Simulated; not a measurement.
**Simulated STM of Au(110)-(2x1)-La, longbridge site**

Aim: Tersoff-Hamann images and vacuum spectra of Au(110)-(2x1)-La, longbridge site.

Main program and level: unnamed code; plane-wave DFT, PBE, built-in PAW, in the first sound run; inputs show where later runs differ.

### Step 1. Starting point

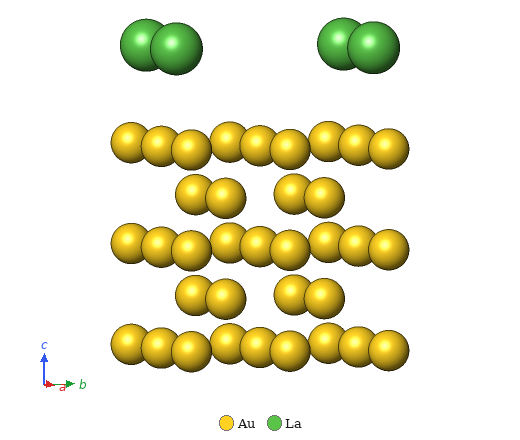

The cell as given, from the side, with the c axis up (gold yellow, lanthanum green). 2×1×1 cells are drawn. Some periodic images of atoms are drawn too.

The cell holds 11 atoms: 10 Au and 1 La. Its edges and angles: a = 4.080 Å, b = 5.770 Å, c = 25.611 Å, α = 90.0°, β = 90.0°, γ = 90.0°. Vacuum lies along c.

### Step 2. Relaxing the slab

The structure is relaxed first, because levels and dipoles at a surface follow the positions of the outer atoms.

input.yaml reads:

```yaml
crystal:
  lattice:
    - [4.08, 0.0, 0.0]
    - [0.0, 5.7699913345, 0.0]
    - [0.0, 0.0, 25.6114515225]
  atoms:
    - { symbol: Au, position: [0.0, 0.0, 0.3318827905] }
    - { symbol: Au, position: [0.0, 0.5, 0.3318827905] }
    - { symbol: Au, position: [0.5, 0.25, 0.3882051677] }
    - { symbol: Au, position: [0.5, 0.75, 0.3882051677] }
    - { symbol: Au, position: [0.0, 0.0, 0.4445275449] }
    - { symbol: Au, position: [0.0, 0.5, 0.4445275449] }
    - { symbol: Au, position: [0.5, 0.25, 0.5008499221] }
    - { symbol: Au, position: [0.5, 0.75, 0.5008499221] }
    - { symbol: Au, position: [0.0, 0.0, 0.5571722994] }
    - { symbol: Au, position: [0.0, 0.5, 0.5571722994] }
    - { symbol: La, position: [0.5, 0.0, 0.6681172095] }
kpoints:
  mp_grid: { grid: [7, 5, 1] }
hamiltonian:
  xc: pbe
scf:
  occupations: { method: fermi_dirac, width: 0.1 }
  convergence: { dr2_threshold: 1.0e-08 }
efield:
  axis: 3
  dipole_correction: true
  ramp_position: 0.97
  ramp_width: 0.06
relax:
  f_tol: 0.015
  max_steps: 90
  constraints: [{ sites: [0, 1, 2, 3] }]
output:
  write_potential: true
  write_density: true
  volumetric_format: npy
```

The run is started by

```console
$ dft run input.yaml --threads 4 --pin off --max-ram 6144MiB --backend cpu --events-out ev --progress --plain --runs-dir out
```

Numbers of over 12 decimals in the logs are rounded to 6 here.

What it wrote:

```text
Engine: dft, aarch64-unknown-linux-gnu
Pseudopotentials: kind: paw
Pseudopotential: Au, paw, valence charge 19, recommended cutoff 420 eV (normal), Au.paw
Pseudopotential: La, paw, valence charge 11, recommended cutoff 420 eV (normal), La.paw
Functional definition: PBE
  parameter kappa = 0.804
  parameter beta = 0.066725
  exchange = pbe_x(kappa = kappa, mu = beta*pi^2/3)
  correlation = pbe_c(beta = beta)
Crystal: 11 atoms, lattice volume = 602.934 Å³
Basis set: ecut = 420 eV, 11791 PW (Γ), exchange–correlation on 60×80×360 points (8 copies of the dense FFT grid, shifted against one another)
Bands: 121, of which v1, the nominal top of the filled ones, is band 101 counted from 1 (100 counted from 0)
Symmetry: 4 space group operations
Space group: Pmm2 (ITA 25), of the structure as read, at distance tolerance 8.4e-5 Å
k-points: 12 of 35
Non-local potential: Au, projectors of the file, l = 0: 3, l = 1: 2, l = 2: 2, l = 3: 1
Non-local potential: La, projectors of the file, l = 0: 3, l = 1: 2, l = 2: 2, l = 3: 3
PAW form: soft (Blöchl's): semilocal exchange-correlation on the pseudo side does not see the compensation charge
PAW one-centre angular grid: Au, 590 points (default); XC on 64 Gauss nodes
PAW one-centre angular grid: La, 590 points (default); XC on 64 Gauss nodes
Initial density: superposition of atomic densities (neutral atoms: chi_scale 0, normalization atom), corrected by the library's trained network
Initial wavefunctions: pseudopotential atomic-orbital guess
Functional: x = pbe(κ = 0.804, μ = 0.219515), c = pbe(β = 0.066725)
SCF iter   1: F=—  HF=-137740.243935 eV  |F-HF|=—  |Δ(HF+E_count)|=         —  Δρ=7.95e-3  dr2=5.60e0  ethr=1.77e-3  p=0.282 e·Å  D=8.46e-2 V/Å  ΔV_dip=-2.17 eV  dr2_dipole=2.09e0  V_vac-E_F(+/−)=2.61/4.78 eV  ⟨swp⟩=6.6  Hψ=5507  notcnv=0
efield: sawtooth ramp at fractional position 0.9700 (set: `efield.ramp_position`, or a place that a band, a saddle search or an elastic batch's reference lends), width 0.0600; the density the first Hamiltonian is built on has a dipole p = 0.282 e·Å; the dipole correction subtracts the counter field D = 8.46e-2 V/Å, which shifts the + side's vacuum level by -2.17 eV against the − side's; the planar-averaged density in the ramp window peaks in size at 2.4e-5 e/Å³
preconditioner: auto → LDOS  [metal: Δε(μ)=0.015 eV  Ē_g=5.827 eV  σ=0.100 eV  W_gap=0.04  n_scr=132 (ndim 8)  ℏωp=16.5 eV  f_vac=0.567  D(μ)=9.75/eV (n_scr^D=48)  β→1.0]
SCF iter   2: F=—  HF=-137740.131006 eV  |F-HF|=—  |Δ(HF+E_count)|=   1.13e-1  Δρ=3.67e-3  dr2=1.58e-1  ethr=1.77e-3  p=0.283 e·Å  D=8.50e-2 V/Å  ΔV_dip=-2.18 eV  dr2_dipole=1.49e-2  V_vac-E_F(+/−)=2.81/4.99 eV  ⟨swp⟩=2.1  Hψ=1798  notcnv=0  defer=4
SCF iter   3: F=—  HF=-137740.139714 eV  |F-HF|=—  |Δ(HF+E_count)|=   8.71e-3  Δρ=2.39e-3  dr2=1.11e-1  ethr=7.84e-5  p=0.272 e·Å  D=8.16e-2 V/Å  ΔV_dip=-2.09 eV  dr2_dipole=3.43e-2  V_vac-E_F(+/−)=2.78/4.86 eV  ⟨swp⟩=2.0  Hψ=2415  notcnv=0  defer=4
SCF iter   4: F=—  HF=-137740.130649 eV  |F-HF|=—  |Δ(HF+E_count)|=   9.06e-3  Δρ=8.38e-4  dr2=8.43e-3  ethr=5.50e-5  p=0.271 e·Å  D=8.13e-2 V/Å  ΔV_dip=-2.08 eV  dr2_dipole=1.57e-3  V_vac-E_F(+/−)=2.80/4.89 eV  ⟨swp⟩=2.0  Hψ=2385  notcnv=0  defer=4
SCF iter   5: F=—  HF=-137740.130560 eV  |F-HF|=—  |Δ(HF+E_count)|=   8.93e-5  Δρ=2.00e-4  dr2=3.64e-4  ethr=4.19e-6  p=0.270 e·Å  D=8.09e-2 V/Å  ΔV_dip=-2.07 eV  dr2_dipole=6.95e-6  V_vac-E_F(+/−)=2.81/4.88 eV  ⟨swp⟩=2.0  Hψ=2089  notcnv=0  defer=4
SCF iter   6: F=—  HF=-137740.130681 eV  |F-HF|=—  |Δ(HF+E_count)|=   1.21e-4  Δρ=8.80e-5  dr2=1.12e-4  ethr=1.81e-7  p=0.270 e·Å  D=8.10e-2 V/Å  ΔV_dip=-2.07 eV  dr2_dipole=5.54e-6  V_vac-E_F(+/−)=2.80/4.88 eV  ⟨swp⟩=2.0  Hψ=2268  notcnv=0  defer=4
SCF iter   7: F=—  HF=-137740.130711 eV  |F-HF|=—  |Δ(HF+E_count)|=   3.00e-5  Δρ=3.73e-5  dr2=2.09e-5  ethr=5.56e-8  p=0.270 e·Å  D=8.10e-2 V/Å  ΔV_dip=-2.07 eV  dr2_dipole=4.48e-8  V_vac-E_F(+/−)=2.80/4.88 eV  ⟨swp⟩=2.0  Hψ=2272  notcnv=0  defer=4
SCF iter   8: F=—  HF=-137740.130705 eV  |F-HF|=—  |Δ(HF+E_count)|=   6.51e-6  Δρ=2.00e-5  dr2=5.02e-6  ethr=1.04e-8  p=0.270 e·Å  D=8.11e-2 V/Å  ΔV_dip=-2.08 eV  dr2_dipole=1.88e-7  V_vac-E_F(+/−)=2.80/4.88 eV  ⟨swp⟩=2.0  Hψ=2232  notcnv=0  defer=4
SCF iter   9: F=—  HF=-137740.130764 eV  |F-HF|=—  |Δ(HF+E_count)|=   5.96e-5  Δρ=7.41e-6  dr2=6.68e-7  ethr=2.50e-9  p=0.270 e·Å  D=8.11e-2 V/Å  ΔV_dip=-2.08 eV  dr2_dipole=8.16e-9  V_vac-E_F(+/−)=2.80/4.88 eV  ⟨swp⟩=2.0  Hψ=2219  notcnv=0  defer=4
SCF iter  10: F=—  HF=-137740.130765 eV  |F-HF|=—  |Δ(HF+E_count)|=   3.89e-7  Δρ=4.40e-6  dr2=2.42e-7  ethr=3.32e-10  p=0.270 e·Å  D=8.11e-2 V/Å  ΔV_dip=-2.08 eV  dr2_dipole=2.87e-9  V_vac-E_F(+/−)=2.80/4.88 eV  ⟨swp⟩=2.4  Hψ=2284  notcnv=0  defer=4
SCF iter  11: F=—  HF=-137740.130765 eV  |F-HF|=—  |Δ(HF+E_count)|=   6.68e-8  Δρ=1.21e-6  dr2=1.41e-8  ethr=1.20e-10  p=0.270 e·Å  D=8.11e-2 V/Å  ΔV_dip=-2.08 eV  dr2_dipole=3.95e-10  V_vac-E_F(+/−)=2.80/4.88 eV  ⟨swp⟩=2.0  Hψ=2262  notcnv=0  defer=4
SCF iter  12: F=-137740.130765 eV  HF=-137740.130765 eV  |F-HF|=2.44e-9  |Δ(HF+E_count)|=   2.88e-8  Δρ=7.42e-7  dr2=4.98e-9  ethr=4.98e-12  p=0.270 e·Å  D=8.11e-2 V/Å  ΔV_dip=-2.08 eV  dr2_dipole=2.54e-11  V_vac-E_F(+/−)=2.80/4.88 eV  ⟨swp⟩=9.6  Hψ=9738  notcnv=0
SCF 1 converged in 12 iterations: F = -137740.130765 eV  dr2 = 4.98e-9
  greatest PAW one-centre occupation: 1.000 electrons in one spin orbital (limit 2), on the Au atom at site 8 (counted from 0), in its partial waves of l = 0
relax step   1: F+E_penalty+E_count = -137740.13076487 eV  Δ(F+E_penalty+E_count) = +0.000e0 eV  max|allowed force component| = 1.736e0 eV/Å  Δτ_max = 0.0000 Å  (12 SCF iters, accepted)
Initial density: handed on by an earlier stage of this run
Initial wavefunctions: those handed on with the density
iter 1 solved again at ethr=1.43e-4 eV; its pass at ethr=3.10e-3 eV (dr2=2.88e-1 eV) is discarded
SCF iter   1: F=—  HF=-137740.809582 eV  |F-HF|=—  |Δ(HF+E_count)|=         —  Δρ=4.39e-3  dr2=2.81e-1  ethr=1.43e-4  p=0.270 e·Å  D=8.11e-2 V/Å  ΔV_dip=-2.08 eV  dr2_dipole=8.06e-2  V_vac-E_F(+/−)=2.80/4.88 eV  ⟨swp⟩=1.1  Hψ=5454  notcnv=0  defer=3
[...]
relax step   5: F+E_penalty+E_count = -137741.72577401 eV  Δ(F+E_penalty+E_count) = -1.601e-1 eV  max|allowed force component| = 5.876e-1 eV/Å  Δτ_max = 0.1948 Å  (11 SCF iters, accepted)
relax step   6: F+E_penalty+E_count = -137741.84278971 eV  Δ(F+E_penalty+E_count) = -1.170e-1 eV  max|allowed force component| = 5.623e-1 eV/Å  Δτ_max = 0.2000 Å  (11 SCF iters, accepted)
relax step   7: F+E_penalty+E_count = -137741.93837542 eV  Δ(F+E_penalty+E_count) = -9.559e-2 eV  max|allowed force component| = 3.276e-1 eV/Å  Δτ_max = 0.1948 Å  (11 SCF iters, accepted)
relax step   8: F+E_penalty+E_count = -137742.00006733 eV  Δ(F+E_penalty+E_count) = -6.169e-2 eV  max|allowed force component| = 2.690e-1 eV/Å  Δτ_max = 0.2000 Å  (10 SCF iters, accepted)
relax step   9: F+E_penalty+E_count = -137742.04658804 eV  Δ(F+E_penalty+E_count) = -4.652e-2 eV  max|allowed force component| = 1.893e-1 eV/Å  Δτ_max = 0.2000 Å  (10 SCF iters, accepted)
relax step  10: F+E_penalty+E_count = -137742.07538048 eV  Δ(F+E_penalty+E_count) = -2.879e-2 eV  max|allowed force component| = 9.307e-2 eV/Å  Δτ_max = 0.2000 Å  (10 SCF iters, accepted)
relax step  11: F+E_penalty+E_count = -137742.08617083 eV  Δ(F+E_penalty+E_count) = -1.079e-2 eV  max|allowed force component| = 3.209e-2 eV/Å  Δτ_max = 0.2000 Å  (9 SCF iters, accepted)
relax step  12: F+E_penalty+E_count = -137742.08655541 eV  Δ(F+E_penalty+E_count) = -3.846e-4 eV  max|allowed force component| = 2.791e-2 eV/Å  Δτ_max = 0.0239 Å  (8 SCF iters, accepted)
SCF iter   1: F=—  HF=-137742.086790 eV  |F-HF|=—  |Δ(HF+E_count)|=         —  Δρ=2.66e-4  dr2=4.12e-4  ethr=1.89e-6  p=0.307 e·Å  D=9.21e-2 V/Å  ΔV_dip=-2.36 eV  dr2_dipole=2.75e-7  V_vac-E_F(+/−)=2.62/4.98 eV  ⟨swp⟩=3.0  Hψ=2752  notcnv=0  defer=13
efield: sawtooth ramp at fractional position 0.9700 (set: `efield.ramp_position`, or a place that a band, a saddle search or an elastic batch's reference lends), width 0.0600; the density the first Hamiltonian is built on has a dipole p = 0.307 e·Å; the dipole correction subtracts the counter field D = 9.21e-2 V/Å, which shifts the + side's vacuum level by -2.36 eV against the − side's; the planar-averaged density in the ramp window peaks in size at 4.8e-6 e/Å³
preconditioner: auto → LDOS  [metal: Δε(μ)=0.068 eV  Ē_g=6.330 eV  σ=0.100 eV  W_gap=0.17  n_scr=132 (ndim 8)  ℏωp=16.5 eV  f_vac=0.576  D(μ)=4.34/eV (n_scr^D=14)  β→1.0]
SCF iter   2: F=—  HF=-137742.086768 eV  |F-HF|=—  |Δ(HF+E_count)|=   2.18e-5  Δρ=1.35e-4  dr2=2.93e-4  ethr=2.05e-7  p=0.306 e·Å  D=9.19e-2 V/Å  ΔV_dip=-2.35 eV  dr2_dipole=5.41e-6  V_vac-E_F(+/−)=2.63/4.98 eV  ⟨swp⟩=2.0  Hψ=2774  notcnv=0  defer=13
SCF iter   3: F=—  HF=-137742.086719 eV  |F-HF|=—  |Δ(HF+E_count)|=   4.95e-5  Δρ=3.96e-5  dr2=2.18e-5  ethr=1.46e-7  p=0.306 e·Å  D=9.17e-2 V/Å  ΔV_dip=-2.35 eV  dr2_dipole=2.28e-6  V_vac-E_F(+/−)=2.63/4.98 eV  ⟨swp⟩=2.0  Hψ=2520  notcnv=0  defer=13
SCF iter   4: F=—  HF=-137742.086667 eV  |F-HF|=—  |Δ(HF+E_count)|=   5.22e-5  Δρ=1.86e-5  dr2=4.37e-6  ethr=1.08e-8  p=0.306 e·Å  D=9.17e-2 V/Å  ΔV_dip=-2.35 eV  dr2_dipole=4.86e-9  V_vac-E_F(+/−)=2.63/4.98 eV  ⟨swp⟩=2.6  Hψ=2262  notcnv=0  defer=13
SCF iter   5: F=—  HF=-137742.086769 eV  |F-HF|=—  |Δ(HF+E_count)|=   1.02e-4  Δρ=4.81e-6  dr2=3.31e-7  ethr=2.17e-9  p=0.305 e·Å  D=9.17e-2 V/Å  ΔV_dip=-2.35 eV  dr2_dipole=6.37e-9  V_vac-E_F(+/−)=2.63/4.98 eV  ⟨swp⟩=2.1  Hψ=2225  notcnv=0  defer=13
SCF iter   6: F=—  HF=-137742.086769 eV  |F-HF|=—  |Δ(HF+E_count)|=   2.16e-8  Δρ=1.61e-6  dr2=3.96e-8  ethr=1.65e-10  p=0.305 e·Å  D=9.17e-2 V/Å  ΔV_dip=-2.35 eV  dr2_dipole=1.68e-9  V_vac-E_F(+/−)=2.63/4.98 eV  ⟨swp⟩=2.2  Hψ=2224  notcnv=0  defer=13
SCF iter   7: F=-137742.086769 eV  HF=-137742.086769 eV  |F-HF|=4.69e-9  |Δ(HF+E_count)|=   1.59e-8  Δρ=5.50e-7  dr2=2.73e-9  ethr=4.98e-12  p=0.305 e·Å  D=9.16e-2 V/Å  ΔV_dip=-2.35 eV  dr2_dipole=2.11e-11  V_vac-E_F(+/−)=2.63/4.98 eV  ⟨swp⟩=9.4  Hψ=9926  notcnv=0
SCF 13 converged in 7 iterations: F = -137742.086769 eV  dr2 = 2.73e-9
relax step  13: F+E_penalty+E_count = -137742.08676882 eV  Δ(F+E_penalty+E_count) = -2.134e-4 eV  max|allowed force component| = 1.782e-3 eV/Å  Δτ_max = 0.0076 Å  (7 SCF iters, accepted)
NSCF: frozen V_eff on 12 k-points
the band table was solved once a step of the walk had ended and its energy, with any forces and stress, was formed, with the checks that follow a solve (6562 applications of the Hamiltonian). They found nothing against the state; the energy, forces and stress were not computed again (output.eigenvalues in the input reference)
SCF converged after 7 iterations
Free energy (F): -137742.086769 eV
Harris-Foulkes:  -137742.086769 eV  (|F-HF|=4.69e-9)
Internal energy: -137741.940735 eV  (E = F + TS)
E sigma→0 (E₀):  -137742.013752 eV
Entropy (-TS):   -0.146034 eV (-13.276 meV/atom)
Fermi energy:    3.984016 eV
Dipole field:    D = 0.091644 V/Å  (p = 0.305359 e·Å, saw-weighted, corrected)
Work function:   Φ+ = 2.6341 eV   Φ− = 4.9813 eV
Levels:          The Fermi level and band energies are counted from a zero that moves with the ramp; work functions are not
--- Per-component energies (eV) ---
  E_band       = -5287.295641
  E_kinetic    = 6230.640821
  E_local      = -308484.732762  (includes V_loc(G=0)·N_el)
  E_nonlocal   = 836.194365
  E_hartree    = 151342.393530
  E_xc         = -2411.352593
  E_vxc        = -2888.167471  (∫ρ·V_xc dr)
  E_paw        = -102484.618407  (= ΣΔE_a)
  E_vpaw       = -3683.149690  (= ΣTr[D̂ρ^β])
  E_aug_tail   = 0.014412  (compensation charges beyond the density's cutoff)
  E_efield     = 0.013992  (sawtooth field / dipole correction)
  E_vefield    = 17.110328  (∫n·V_field dr)
  E_ewald      = 117229.505909
  E_smearing   = -0.146034  (= −TS)
  E_closure    = 0.000000  (closes the sum)
  Σ components = -137742.086769   (vs F -137742.086769, Δ=0.00e0)
--- Forces (eV/Å), atoms counted from 1 ---
  atom   1  Au     0.00000000     0.00000000     0.18169423
  atom   2  Au     0.00000000    -0.00000000     0.25079236
  atom   3  Au    -0.00000000     0.19762574    -0.21755726
  atom   4  Au     0.00000000    -0.19762574    -0.21755726
  atom   5  Au     0.00000000     0.00000000    -0.00068842
  atom   6  Au    -0.00000000     0.00000000    -0.00070546
  atom   7  Au     0.00000000     0.00030348     0.00178234
  atom   8  Au    -0.00000000    -0.00030348     0.00178234
  atom   9  Au    -0.00000000     0.00000000    -0.00037926
  atom  10  Au    -0.00000000     0.00000000     0.00058941
  atom  11  La     0.00000000     0.00000000     0.00023368
  max |Σ_I F_I| component: 1.33e-5 eV/Å
--- Band table (eV; the first three rows and the last of 12) ---
  k-point 0: bands = [... 97 lower, 2.7193, 3.7501, 4.1033, 4.3093, 4.6055, 4.6431, 4.6783, 4.8783, ... 16 higher]
  k-point 1: bands = [... 97 lower, 2.3993, 2.7073, 3.0899, 3.6847, 4.5780, 4.7505, 4.8894, 4.9605, ... 16 higher]
  k-point 2: bands = [... 97 lower, 2.2323, 2.3467, 2.5425, 3.4298, 4.3201, 4.8441, 4.9343, 4.9480, ... 16 higher]
  k-point 11: bands = [... 97 lower, 2.7120, 2.9871, 3.4634, 3.8186, 4.1330, 4.3635, 4.8360, 4.9378, ... 16 higher]
--- Relaxed structure (13 steps of the walk, 13 accepted, 0 SCFs on fresh bases) ---
  F+E_penalty+E_count = -137742.08676882 eV   max|allowed force component| = 1.782e-3 eV/Å
  atoms:
    - { symbol: Au, position: [0.0, 0.0, 0.3318827905] }
    - { symbol: Au, position: [0.0, 0.500000, 0.3318827905] }
    - { symbol: Au, position: [0.5, 0.250000, 0.3882051677] }
    - { symbol: Au, position: [0.5, 0.750000, 0.3882051677] }
    - { symbol: Au, position: [0, 0, 0.446439] }
    - { symbol: Au, position: [0, 0.500000, 0.452255] }
    - { symbol: Au, position: [0.5, 0.260331, 0.510685] }
    - { symbol: Au, position: [0.5, 0.739669, 0.510685] }
    - { symbol: Au, position: [0, 0, 0.557600] }
    - { symbol: Au, position: [0, 0.500000, 0.620660] }
    - { symbol: La, position: [0.5, 0, 0.635504] }
```

It took 7.4 min on 4 threads of Arm Neoverse V1, shared host; peak memory 1.9 GiB; 29 min of CPU time.

Relaxation path:

```csv
step,energy less that of the first step (eV),largest force component (eV/Å)
1,0.0000,1.7360
2,-0.6461,1.7824
3,-1.1154,1.5139
4,-1.4349,0.7250
5,-1.5950,0.5876
6,-1.7120,0.5623
7,-1.8076,0.3276
8,-1.8693,0.2690
9,-1.9158,0.1893
10,-1.9446,0.0931
11,-1.9554,0.0321
12,-1.9558,0.0279
13,-1.9560,0.0018
```

The run keeps the 4 symmetry operations that it works with, so distortions that break them were not tested.

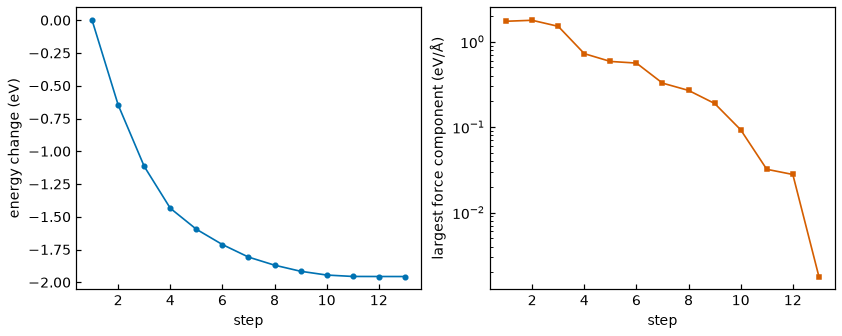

Energy and largest force along the relaxation.

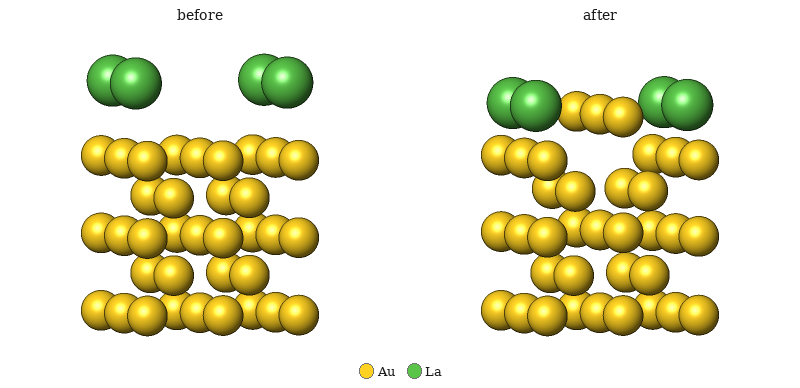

Before and after, at one scale.

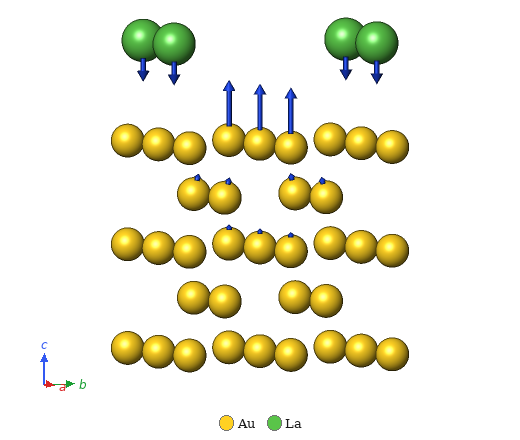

Displacements in the relaxation, scaled; the longest in the cell stands for 1.63 Å. 2×1×1 cells are drawn. Some periodic images of atoms are drawn too.

The atoms that moved most (Å):

```
atom     dx      dy      dz  length
Au10  0.000   0.000   1.626   1.626
La11  0.000   0.000  -0.835   0.835
 Au7  0.000   0.060   0.252   0.259
 Au8  0.000  -0.060   0.252   0.259
 Au6  0.000   0.000   0.198   0.198
 Au5  0.000   0.000   0.049   0.049
 Au9  0.000   0.000   0.011   0.011
```

Numbers from this step:

```yaml
energy_at_zero_smearing: -137742.0138 eV
work_function_upper_face: 2.634 eV
work_function_lower_face: 4.981 eV
dipole_along_the_normal: 0.3054 e·Å
step_between_the_vacuum_levels: -2.347 eV
```

The relaxation took 13 steps and lowered the energy by 2.0 eV; the largest force on the free atoms ends at 0.0018 eV/Å.

The work function of the upper face is 2.63 eV.

(Part 1 of 3 ends here.)

[Logs are printed without paths, hosts, clocks, repeated set-up lines and the standing remarks that a program may print on its own settings, such as how far it seeks lower states.]

[Hosts, paths, dates, database ids (printed as entryN), source tags and the programs' standing remarks are cut or masked in the printed files.]
